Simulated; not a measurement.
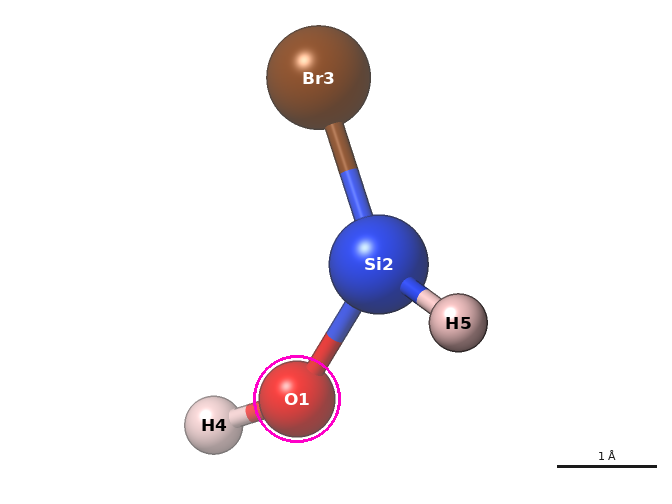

Simulated data, not a measurement (program: the program).

Orthographic view. Depth is shown by fading: the farther an atom, the more it takes the colour of the background. The species has charge +1 and is a spin singlet. Geometry: atoms displaced at random (about 0.13 Å) from a stationary point of GFN2-xTB.

**Name the neighbours of the circled atom.**

The circled atom is O1; it is bonded to Si2, H4.

**Which two atoms are farthest apart in space?**

Br3 and H4, 3.80 Å.

**Which atom is nearest the viewer?**

H5, 1.2 Å in front of the mean position.

**Which atom is farthest from the viewer?**

H4, 1.0 Å behind the mean position.

The CCSD(T)/def2-TZVPP run behind this (5 atoms in its input) took 52 s of wall time on 4 threads (processor not recorded). The program was a development build.
